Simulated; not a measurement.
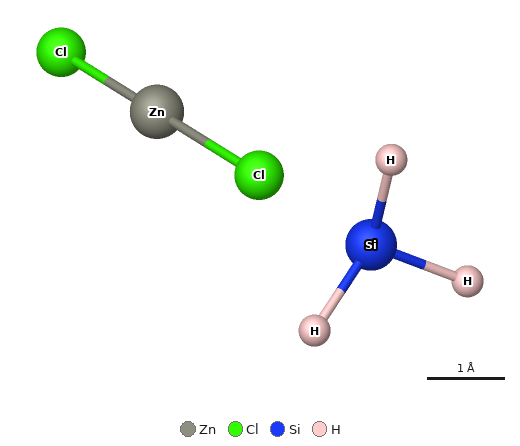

*The input geometry (ball-and-stick view, seen at a tilt). Sticks mark near contacts.*

Bond lengths as drawn: Cl–Zn 2.14 to 2.28 Å and H–Si 1.49 Å.

## Run report: ZnSiH3Cl2, molecular dynamics (part 1 of 3)

System: ZnSiH3Cl2, multiplicity 2.
Method: UKS PBE0-D4/def2-SVP.

It belongs to a series of runs on one base structure; here: dynamics from the highest image of the converged band.

## Input
```yaml
crystal:
  periodic: [false, false, false]
  atoms:
    - { symbol: Zn, position_ang: [-1.0e-06, -2.0e-06, 0.115174] }
    - { symbol: Cl, position_ang: [4.0e-06, 5.0e-06, 2.393068] }
    - { symbol: Cl, position_ang: [-2.0e-06, -4.0e-06, -2.02097] }
    - { symbol: Si, position_ang: [1.0e-06, 1.0e-06, 4.891385] }
    - { symbol: H, position_ang: [-0.768862, -1.197442, 5.337833] }
    - { symbol: H, position_ang: [1.421443, -0.067132, 5.337854] }
    - { symbol: H, position_ang: [-0.652581, 1.264572, 5.337853] }
magnetization:
  spin_polarized: true
  initial_magnetization: 1
basis:
  gaussian: { orbitals: def2-SVP }
hamiltonian:
  xc: pbe0
  dispersion: d4
md:
  timestep: 0.5
  n_steps: 200
  ensemble: nve
  temperature: 300.0
  initial_velocities: maxwell_boltzmann
  seed: 4762
```

Run as:
```bash
dft run input.yaml --threads 4 --pin off --max-ram 5120MiB --backend cpu --events-out ev --progress --plain --runs-dir out
```

## Output
```
Engine: dft, aarch64-unknown-linux-gnu
Functional definition: PBE0
  parameter a = 0.25
  parameter kappa = 0.804
  parameter beta = 0.06672455060314922
  exchange = (1 - a)*pbe_x(kappa = kappa, mu = beta*pi^2/3) + a*exact_x
  correlation = pbe_c(beta = beta)
989 factors; integrals over basis functions are off by at most 3.9e-4 eV
mean field evaluation 1: about -81354.7103 eV, gradient 2.1e1 eV
mean field evaluation 2: about -81353.2992 eV, gradient 3.0e1 eV
mean field evaluation 4: about -81356.6261 eV, gradient 7.2e-1 eV
mean field evaluation 8: about -81356.6946 eV, gradient 6.2e-2 eV
mean field evaluation 16: about -81356.6946 eV, gradient 1.8e-5 eV
mean field -81356.69461032 eV, -2989.8033813811 hartree, gradient 1.8e-5 eV, S^2 0.757317; 0 other end points of the search recorded, 0 dependent functions left out
the calculation of the forces begins
reference -81356.69465210 eV, -2989.8033829164 hartree; 41, 40 occupied and 59, 60 virtual orbitals, 989 factors
md step     0: t =     0.00 fs  T =   300.0 K  F+E_penalty+E_count = -81356.82215936 eV  E_kin = 0.193890 eV  conserved = -81356.62826936 eV  (32 SCF iters)
these checks for a lower state are left out or cut short: starts, cluster_reference, orbital_swaps, neighbouring_geometries, increment
989 factors; integrals over basis functions are off by at most 3.9e-4 eV
mean field -81356.69084289 eV, -2989.8032429305 hartree, gradient 1.1e-5 eV, S^2 0.757315; 0 other end points of the search recorded, 0 dependent functions left out
the calculation of the forces begins
reference -81356.69088465 eV, -2989.8032444652 hartree; 41, 40 occupied and 59, 60 virtual orbitals, 989 factors
md step     1: t =     0.50 fs  T =   294.0 K  F+E_penalty+E_count = -81356.81830540 eV  E_kin = 0.190042 eV  conserved = -81356.62826348 eV  (29 SCF iters)
[... from here on the SCF iterations and repeated set-up lines of each step are left out, up to the last step ...]
md step     2: t =     1.00 fs  T =   276.0 K  F+E_penalty+E_count = -81356.80654827 eV  E_kin = 0.178394 eV  conserved = -81356.62815452 eV  (28 SCF iters)
md step     3: t =     1.50 fs  T =   248.8 K  F+E_penalty+E_count = -81356.78875456 eV  E_kin = 0.160804 eV  conserved = -81356.62795017 eV  (29 SCF iters)
md step     4: t =     2.00 fs  T =   217.5 K  F+E_penalty+E_count = -81356.76824834 eV  E_kin = 0.140562 eV  conserved = -81356.62768644 eV  (29 SCF iters)
md step     5: t =     2.50 fs  T =   188.5 K  F+E_penalty+E_count = -81356.74922912 eV  E_kin = 0.121805 eV  conserved = -81356.62742450 eV  (28 SCF iters)
md step     6: t =     3.00 fs  T =   168.0 K  F+E_penalty+E_count = -81356.73581950 eV  E_kin = 0.108585 eV  conserved = -81356.62723461 eV  (28 SCF iters)
md step     7: t =     3.50 fs  T =   160.6 K  F+E_penalty+E_count = -81356.73098865 eV  E_kin = 0.103816 eV  conserved = -81356.62717217 eV  (28 SCF iters)
md step     8: t =     4.00 fs  T =   167.8 K  F+E_penalty+E_count = -81356.73571224 eV  E_kin = 0.108457 eV  conserved = -81356.62725566 eV  (28 SCF iters)
md step     9: t =     4.50 fs  T =   187.6 K  F+E_penalty+E_count = -81356.74868926 eV  E_kin = 0.121230 eV  conserved = -81356.62745962 eV  (28 SCF iters)
md step    10: t =     5.00 fs  T =   215.1 K  F+E_penalty+E_count = -81356.76672762 eV  E_kin = 0.139003 eV  conserved = -81356.62772498 eV  (28 SCF iters)
md step    11: t =     5.50 fs  T =   243.9 K  F+E_penalty+E_count = -81356.78564393 eV  E_kin = 0.157662 eV  conserved = -81356.62798156 eV  (28 SCF iters)
md step    12: t =     6.00 fs  T =   267.9 K  F+E_penalty+E_count = -81356.80134051 eV  E_kin = 0.173169 eV  conserved = -81356.62817158 eV  (28 SCF iters)
md step    13: t =     6.50 fs  T =   282.3 K  F+E_penalty+E_count = -81356.81070848 eV  E_kin = 0.182445 eV  conserved = -81356.62826367 eV  (28 SCF iters)
md step    14: t =     7.00 fs  T =   284.5 K  F+E_penalty+E_count = -81356.81213950 eV  E_kin = 0.183885 eV  conserved = -81356.62825423 eV  (28 SCF iters)
md step    15: t =     7.50 fs  T =   274.6 K  F+E_penalty+E_count = -81356.80560985 eV  E_kin = 0.177448 eV  conserved = -81356.62816179 eV  (28 SCF iters)
md step    16: t =     8.00 fs  T =   254.4 K  F+E_penalty+E_count = -81356.79242850 eV  E_kin = 0.164414 eV  conserved = -81356.62801438 eV  (28 SCF iters)
md step    17: t =     8.50 fs  T =   227.4 K  F+E_penalty+E_count = -81356.77480803 eV  E_kin = 0.146966 eV  conserved = -81356.62784212 eV  (28 SCF iters)
md step    18: t =     9.00 fs  T =   197.6 K  F+E_penalty+E_count = -81356.75539196 eV  E_kin = 0.127720 eV  conserved = -81356.62767174 eV  (28 SCF iters)
md step    19: t =     9.50 fs  T =   169.1 K  F+E_penalty+E_count = -81356.73683237 eV  E_kin = 0.109309 eV  conserved = -81356.62752341 eV  (28 SCF iters)
md step    20: t =    10.00 fs  T =   145.5 K  F+E_penalty+E_count = -81356.72146376 eV  E_kin = 0.094053 eV  conserved = -81356.62741073 eV  (28 SCF iters)
md step    21: t =    10.50 fs  T =   129.6 K  F+E_penalty+E_count = -81356.71107694 eV  E_kin = 0.083736 eV  conserved = -81356.62734128 eV  (28 SCF iters)
md step    22: t =    11.00 fs  T =   122.9 K  F+E_penalty+E_count = -81356.70678117 eV  E_kin = 0.079462 eV  conserved = -81356.62731909 eV  (31 SCF iters)
md step    23: t =    11.50 fs  T =   126.2 K  F+E_penalty+E_count = -81356.70893143 eV  E_kin = 0.081586 eV  conserved = -81356.62734532 eV  (27 SCF iters)
md step    24: t =    12.00 fs  T =   138.8 K  F+E_penalty+E_count = -81356.71710796 eV  E_kin = 0.089690 eV  conserved = -81356.62741841 eV  (27 SCF iters)
md step    25: t =    12.50 fs  T =   158.8 K  F+E_penalty+E_count = -81356.73014297 eV  E_kin = 0.102609 eV  conserved = -81356.62753417 eV  (27 SCF iters)
md step    26: t =    13.00 fs  T =   183.4 K  F+E_penalty+E_count = -81356.74619827 eV  E_kin = 0.118514 eV  conserved = -81356.62768435 eV  (28 SCF iters)
md step    27: t =    13.50 fs  T =   209.0 K  F+E_penalty+E_count = -81356.76291037 eV  E_kin = 0.135054 eV  conserved = -81356.62785593 eV  (28 SCF iters)
md step    28: t =    14.00 fs  T =   231.5 K  F+E_penalty+E_count = -81356.77761839 eV  E_kin = 0.149591 eV  conserved = -81356.62802694 eV  (28 SCF iters)
md step    29: t =    14.50 fs  T =   246.8 K  F+E_penalty+E_count = -81356.78770105 eV  E_kin = 0.159529 eV  conserved = -81356.62817184 eV  (28 SCF iters)
md step    30: t =    15.00 fs  T =   251.8 K  F+E_penalty+E_count = -81356.79099871 eV  E_kin = 0.162739 eV  conserved = -81356.62825974 eV  (28 SCF iters)
md step    31: t =    15.50 fs  T =   244.5 K  F+E_penalty+E_count = -81356.78629001 eV  E_kin = 0.158027 eV  conserved = -81356.62826291 eV  (28 SCF iters)
md step    32: t =    16.00 fs  T =   225.2 K  F+E_penalty+E_count = -81356.77371424 eV  E_kin = 0.145550 eV  conserved = -81356.62816393 eV  (28 SCF iters)
md step    33: t =    16.50 fs  T =   196.6 K  F+E_penalty+E_count = -81356.75500653 eV  E_kin = 0.127039 eV  conserved = -81356.62796780 eV  (28 SCF iters)
md step    34: t =    17.00 fs  T =   163.5 K  F+E_penalty+E_count = -81356.73338807 eV  E_kin = 0.105680 eV  conserved = -81356.62770803 eV  (28 SCF iters)
md step    35: t =    17.50 fs  T =   132.4 K  F+E_penalty+E_count = -81356.71302306 eV  E_kin = 0.085579 eV  conserved = -81356.62744369 eV  (27 SCF iters)
md step    36: t =    18.00 fs  T =   109.6 K  F+E_penalty+E_count = -81356.69809333 eV  E_kin = 0.070848 eV  conserved = -81356.62724486 eV  (28 SCF iters)
md step    37: t =    18.50 fs  T =    99.9 K  F+E_penalty+E_count = -81356.69172121 eV  E_kin = 0.064552 eV  conserved = -81356.62716881 eV  (26 SCF iters)
md step    38: t =    19.00 fs  T =   105.0 K  F+E_penalty+E_count = -81356.69509703 eV  E_kin = 0.067859 eV  conserved = -81356.62723789 eV  (25 SCF iters)
md step    39: t =    19.50 fs  T =   123.3 K  F+E_penalty+E_count = -81356.70713964 eV  E_kin = 0.079709 eV  conserved = -81356.62743049 eV  (27 SCF iters)
md step    40: t =    20.00 fs  T =   150.3 K  F+E_penalty+E_count = -81356.72482321 eV  E_kin = 0.097133 eV  conserved = -81356.62769012 eV  (28 SCF iters)
md step    41: t =    20.50 fs  T =   179.6 K  F+E_penalty+E_count = -81356.74403702 eV  E_kin = 0.116089 eV  conserved = -81356.62794755 eV  (28 SCF iters)
md step    42: t =    21.00 fs  T =   205.0 K  F+E_penalty+E_count = -81356.76065112 eV  E_kin = 0.132507 eV  conserved = -81356.62814368 eV  (28 SCF iters)
md step    43: t =    21.50 fs  T =   221.6 K  F+E_penalty+E_count = -81356.77143829 eV  E_kin = 0.143193 eV  conserved = -81356.62824505 eV  (29 SCF iters)
md step    44: t =    22.00 fs  T =   226.5 K  F+E_penalty+E_count = -81356.77462036 eV  E_kin = 0.146375 eV  conserved = -81356.62824572 eV  (29 SCF iters)
md step    45: t =    22.50 fs  T =   219.4 K  F+E_penalty+E_count = -81356.76999050 eV  E_kin = 0.141828 eV  conserved = -81356.62816228 eV  (30 SCF iters)
md step    46: t =    23.00 fs  T =   202.2 K  F+E_penalty+E_count = -81356.75869212 eV  E_kin = 0.130670 eV  conserved = -81356.62802165 eV  (29 SCF iters)
md step    47: t =    23.50 fs  T =   177.9 K  F+E_penalty+E_count = -81356.74280817 eV  E_kin = 0.114955 eV  conserved = -81356.62785361 eV  (29 SCF iters)
md step    48: t =    24.00 fs  T =   150.4 K  F+E_penalty+E_count = -81356.72489494 eV  E_kin = 0.097210 eV  conserved = -81356.62768513 eV  (28 SCF iters)
md step    49: t =    24.50 fs  T =   123.8 K  F+E_penalty+E_count = -81356.70755770 eV  E_kin = 0.080021 eV  conserved = -81356.62753658 eV  (29 SCF iters)
md step    50: t =    25.00 fs  T =   101.7 K  F+E_penalty+E_count = -81356.69311988 eV  E_kin = 0.065698 eV  conserved = -81356.62742220 eV  (28 SCF iters)
md step    51: t =    25.50 fs  T =    86.7 K  F+E_penalty+E_count = -81356.68339107 eV  E_kin = 0.056041 eV  conserved = -81356.62734959 eV  (28 SCF iters)
md step    52: t =    26.00 fs  T =    80.8 K  F+E_penalty+E_count = -81356.67952653 eV  E_kin = 0.052203 eV  conserved = -81356.62732303 eV  (24 SCF iters)
md step    53: t =    26.50 fs  T =    84.5 K  F+E_penalty+E_count = -81356.68195171 eV  E_kin = 0.054608 eV  conserved = -81356.62734361 eV  (24 SCF iters)
md step    54: t =    27.00 fs  T =    97.4 K  F+E_penalty+E_count = -81356.69033921 eV  E_kin = 0.062929 eV  conserved = -81356.62741012 eV  (27 SCF iters)
md step    55: t =    27.50 fs  T =   117.8 K  F+E_penalty+E_count = -81356.70362964 eV  E_kin = 0.076111 eV  conserved = -81356.62751884 eV  (28 SCF iters)
md step    56: t =    28.00 fs  T =   143.0 K  F+E_penalty+E_count = -81356.72010083 eV  E_kin = 0.092438 eV  conserved = -81356.62766239 eV  (28 SCF iters)
md step    57: t =    28.50 fs  T =   169.7 K  F+E_penalty+E_count = -81356.73750068 eV  E_kin = 0.109672 eV  conserved = -81356.62782847 eV  (28 SCF iters)
md step    58: t =    29.00 fs  T =   193.8 K  F+E_penalty+E_count = -81356.75326096 eV  E_kin = 0.125264 eV  conserved = -81356.62799697 eV  (28 SCF iters)
md step    59: t =    29.50 fs  T =   211.5 K  F+E_penalty+E_count = -81356.76481421 eV  E_kin = 0.136672 eV  conserved = -81356.62814228 eV  (28 SCF iters)
md step    60: t =    30.00 fs  T =   219.4 K  F+E_penalty+E_count = -81356.77000218 eV  E_kin = 0.141767 eV  conserved = -81356.62823497 eV  (28 SCF iters)
md step    61: t =    30.50 fs  T =   215.5 K  F+E_penalty+E_count = -81356.76753748 eV  E_kin = 0.139290 eV  conserved = -81356.62824738 eV  (28 SCF iters)
md step    62: t =    31.00 fs  T =   200.0 K  F+E_penalty+E_count = -81356.75742516 eV  E_kin = 0.129264 eV  conserved = -81356.62816124 eV  (28 SCF iters)
md step    63: t =    31.50 fs  T =   175.2 K  F+E_penalty+E_count = -81356.74121240 eV  E_kin = 0.113233 eV  conserved = -81356.62797941 eV  (28 SCF iters)
md step    64: t =    32.00 fs  T =   145.7 K  F+E_penalty+E_count = -81356.72191268 eV  E_kin = 0.094181 eV  conserved = -81356.62773202 eV  (28 SCF iters)
md step    65: t =    32.50 fs  T =   117.7 K  F+E_penalty+E_count = -81356.70351254 eV  E_kin = 0.076038 eV  conserved = -81356.62747472 eV  (28 SCF iters)
md step    66: t =    33.00 fs  T =    97.2 K  F+E_penalty+E_count = -81356.69009855 eV  E_kin = 0.062824 eV  conserved = -81356.62727503 eV  (28 SCF iters)
md step    67: t =    33.50 fs  T =    89.2 K  F+E_penalty+E_count = -81356.68481676 eV  E_kin = 0.057627 eV  conserved = -81356.62719001 eV  (30 SCF iters)
md step    68: t =    34.00 fs  T =    95.6 K  F+E_penalty+E_count = -81356.68900233 eV  E_kin = 0.061758 eV  conserved = -81356.62724453 eV  (27 SCF iters)
md step    69: t =    34.50 fs  T =   115.1 K  F+E_penalty+E_count = -81356.70180135 eV  E_kin = 0.074380 eV  conserved = -81356.62742149 eV  (28 SCF iters)
md step    70: t =    35.00 fs  T =   143.5 K  F+E_penalty+E_count = -81356.72043002 eV  E_kin = 0.092761 eV  conserved = -81356.62766915 eV  (28 SCF iters)
md step    71: t =    35.50 fs  T =   174.9 K  F+E_penalty+E_count = -81356.74096302 eV  E_kin = 0.113042 eV  conserved = -81356.62792135 eV  (28 SCF iters)
md step    72: t =    36.00 fs  T =   203.1 K  F+E_penalty+E_count = -81356.75935131 eV  E_kin = 0.131231 eV  conserved = -81356.62811988 eV  (28 SCF iters)
md step    73: t =    36.50 fs  T =   223.0 K  F+E_penalty+E_count = -81356.77233211 eV  E_kin = 0.144102 eV  conserved = -81356.62822975 eV  (28 SCF iters)
md step    74: t =    37.00 fs  T =   231.7 K  F+E_penalty+E_count = -81356.77799762 eV  E_kin = 0.149755 eV  conserved = -81356.62824249 eV  (28 SCF iters)
md step    75: t =    37.50 fs  T =   228.7 K  F+E_penalty+E_count = -81356.77595707 eV  E_kin = 0.147786 eV  conserved = -81356.62817152 eV  (28 SCF iters)
md step    76: t =    38.00 fs  T =   215.3 K  F+E_penalty+E_count = -81356.76715902 eV  E_kin = 0.139117 eV  conserved = -81356.62804178 eV  (28 SCF iters)
md step    77: t =    38.50 fs  T =   194.4 K  F+E_penalty+E_count = -81356.75351325 eV  E_kin = 0.125631 eV  conserved = -81356.62788186 eV  (28 SCF iters)
md step    78: t =    39.00 fs  T =   169.8 K  F+E_penalty+E_count = -81356.73744451 eV  E_kin = 0.109726 eV  conserved = -81356.62771828 eV  (29 SCF iters)
md step    79: t =    39.50 fs  T =   145.3 K  F+E_penalty+E_count = -81356.72147682 eV  E_kin = 0.093905 eV  conserved = -81356.62757151 eV  (29 SCF iters)
md step    80: t =    40.00 fs  T =   124.5 K  F+E_penalty+E_count = -81356.70790306 eV  E_kin = 0.080447 eV  conserved = -81356.62745589 eV  (28 SCF iters)
md step    81: t =    40.50 fs  T =   110.1 K  F+E_penalty+E_count = -81356.69855034 eV  E_kin = 0.071171 eV  conserved = -81356.62737942 eV  (28 SCF iters)
md step    82: t =    41.00 fs  T =   104.1 K  F+E_penalty+E_count = -81356.69463430 eV  E_kin = 0.067288 eV  conserved = -81356.62734660 eV  (28 SCF iters)
md step    83: t =    41.50 fs  T =   107.3 K  F+E_penalty+E_count = -81356.69667817 eV  E_kin = 0.069319 eV  conserved = -81356.62735919 eV  (28 SCF iters)
md step    84: t =    42.00 fs  T =   119.2 K  F+E_penalty+E_count = -81356.70448136 eV  E_kin = 0.077065 eV  conserved = -81356.62741643 eV  (28 SCF iters)
md step    85: t =    42.50 fs  T =   138.7 K  F+E_penalty+E_count = -81356.71713056 eV  E_kin = 0.089615 eV  conserved = -81356.62751542 eV  (28 SCF iters)
md step    86: t =    43.00 fs  T =   163.1 K  F+E_penalty+E_count = -81356.73305556 eV  E_kin = 0.105406 eV  conserved = -81356.62764977 eV  (28 SCF iters)
md step    87: t =    43.50 fs  T =   189.3 K  F+E_penalty+E_count = -81356.75014569 eV  E_kin = 0.122337 eV  conserved = -81356.62780832 eV  (28 SCF iters)
md step    88: t =    44.00 fs  T =   213.5 K  F+E_penalty+E_count = -81356.76594501 eV  E_kin = 0.137973 eV  conserved = -81356.62797219 eV  (28 SCF iters)
md step    89: t =    44.50 fs  T =   231.8 K  F+E_penalty+E_count = -81356.77794897 eV  E_kin = 0.149832 eV  conserved = -81356.62811700 eV  (31 SCF iters)
md step    90: t =    45.00 fs  T =   241.0 K  F+E_penalty+E_count = -81356.78399420 eV  E_kin = 0.155780 eV  conserved = -81356.62821440 eV  (29 SCF iters)
```

Time and hardware: the PBE0-D4/def2-SVP dynamics run behind this (7 atoms in its input) took 8.3 min of wall time on 4 threads of Arm Neoverse V2, with a peak memory of 0.34 GiB. The host was shared, and the program was a development build.
